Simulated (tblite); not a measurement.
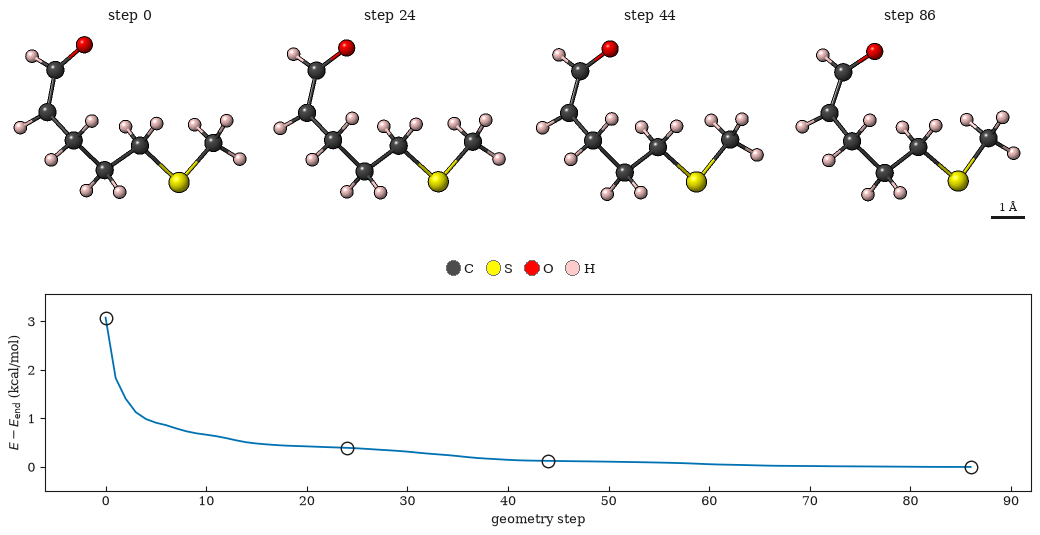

Frames of a relaxation of C$_{6}$H$_{11}$OS (charge −1), marked on the history of the run. A ball-and-stick model, seen at a tilt.

Theory: GFN2-xTB geometry optimisation, gas phase (tblite 0.8.0). 

What happens along the run?

Over 86 geometry steps the energy falls by 3.08 kcal/mol. The largest move after the best rigid fit is that of an H atom, 0.40 Å. Largest moves by element: H 0.40 Å, O 0.39 Å, C 0.28 Å, S 0.05 Å. Some distances before and after: C–H 1.085 → 1.134 Å, C–C 1.513 → 1.497 Å, C–C 1.532 → 1.545 Å, C–S 1.804 → 1.818 Å. Bond angles that change, for instance: C–C–C 113.0° → 108.5°, C–C–H 111.5° → 107.8°, C–C–H 107.8° → 111.4°. Cost: 0.95 s on 1 thread of Intel(R) Xeon(R) Platinum 8259CL CPU @ 2.50GHz (shared host). From step 0 to 24: an H atom moves most (0.15 Å), energy −2.69 kcal/mol. From step 24 to 44: an H atom moves most (0.21 Å), energy −0.27 kcal/mol. From step 44 to 86: the O atom moves most (0.18 Å), energy −0.13 kcal/mol.
